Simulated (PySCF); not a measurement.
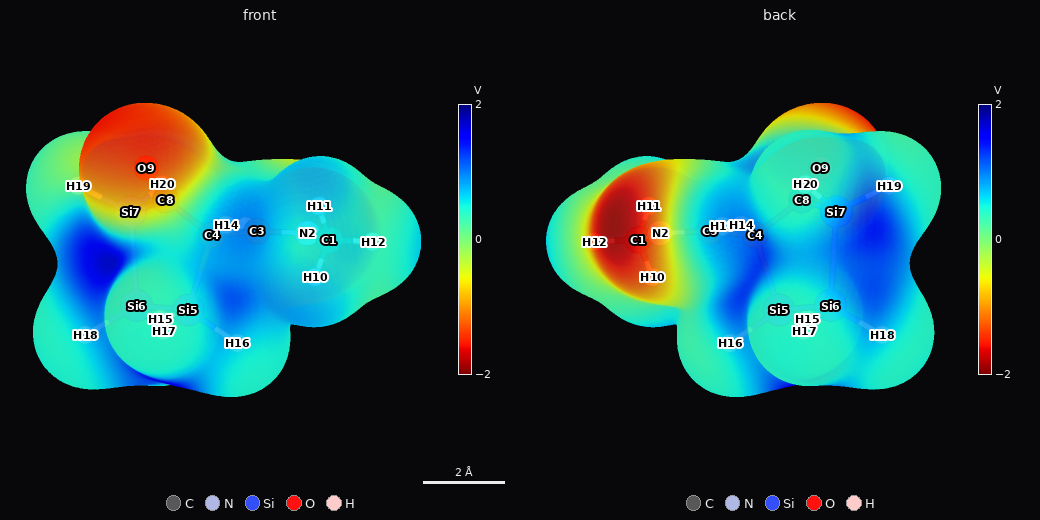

The picture shows: C$_{4}$H$_{11}$NOSi$_{3}$. The electrostatic potential painted on the density surface at 0.002 e/bohr³, seen from the front and from behind; the colour scale runs from red (negative) to blue (positive).

Geometry: GFN2-xTB.

These are results of PySCF 2.14.0, PBE0/pcSseg-1, SCF density, gas phase, non-relativistic, not measurements.

```xyz
20

C     3.1356   -0.0754   -0.2407
N     2.0737   -0.1318   -1.2063
C     0.8808    0.1247   -0.9015
C     0.3176    0.5118    0.4159
Si   -0.3839   -1.1242    1.2024
Si   -2.3837   -1.2376    0.0057
Si   -2.3592    0.9675   -0.7493
C    -0.8059    1.4939    0.2835
O    -0.8083    2.5387    0.9019
H     2.9575   -0.7490    0.6031
H     3.2655    0.9364    0.1551
H     4.0529   -0.3731   -0.7480
H     0.1634    0.0397   -1.7148
H     1.0940    0.9319    1.0605
H    -0.4561   -0.8713    2.6469
H     0.6588   -2.1417    1.0301
H    -2.3544   -2.2585   -1.0507
H    -3.5258   -1.6254    0.8444
H    -3.4389    1.8744   -0.3661
H    -2.0887    1.1794   -2.1751
```

> Describe the electrostatic potential map.

The most negative region (about −1.8 V) lies over N2, the most positive (about +1.6 V) over Si5, Si6 and Si7. N2 is a likely acceptor of a hydrogen bond.

The PBE0/pcSseg-1 NMR shielding run behind this (20 atoms in its input) needed 68 s (wall time) on one thread of Arm Neoverse V1, with a peak memory of 1.1 GiB. The host was shared with other jobs.
